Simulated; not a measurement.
```sh
dft run in.yaml --threads 2 --pin off --events-out ev --progress --plain --max-ram 4352MiB
```

```yaml
crystal:
  periodic: [false, false, false]
  atoms:
    - {symbol: C, position_ang: [0.312724, 0.248486, -0.035355]}
    - {symbol: B, position_ang: [0.407734, -0.732983, -1.201133]}
    - {symbol: F, position_ang: [1.520707, -1.447068, -1.389085]}
    - {symbol: Al, position_ang: [-0.485241, -0.626395, 1.537304]}
    - {symbol: H, position_ang: [-0.497593, -0.963053, -1.957579]}
    - {symbol: H, position_ang: [-0.398370, 1.054172, -0.251748]}
    - {symbol: H, position_ang: [1.280591, 0.639462, 0.291096]}
    - {symbol: H, position_ang: [0.436428, -1.009000, 2.768015]}
    - {symbol: H, position_ang: [-2.047542, -0.891697, 1.573518]}
basis:
  gaussian: {orbitals: def2-TZVPP}
hamiltonian: {xc: {name: B3LYP}, dispersion: d4}
```

What structure does this define?

Formula CH5AlBF. The point group is C1. Coordination: 1 C tetrahedral; 1 B trigonal planar; 1 Al trigonal planar.

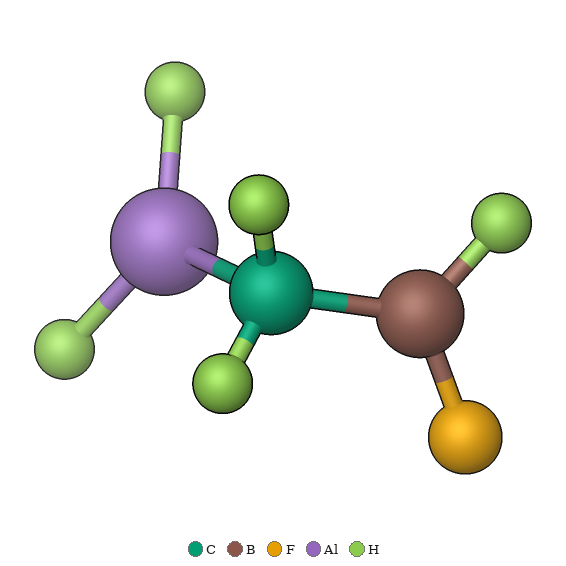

Cost: the B3LYP-D4/def2-TZVPP run behind this (9 atoms in its input) took 2.4 s of wall time on 2 threads of Arm Neoverse V2. The host was shared, and the program was a development build.
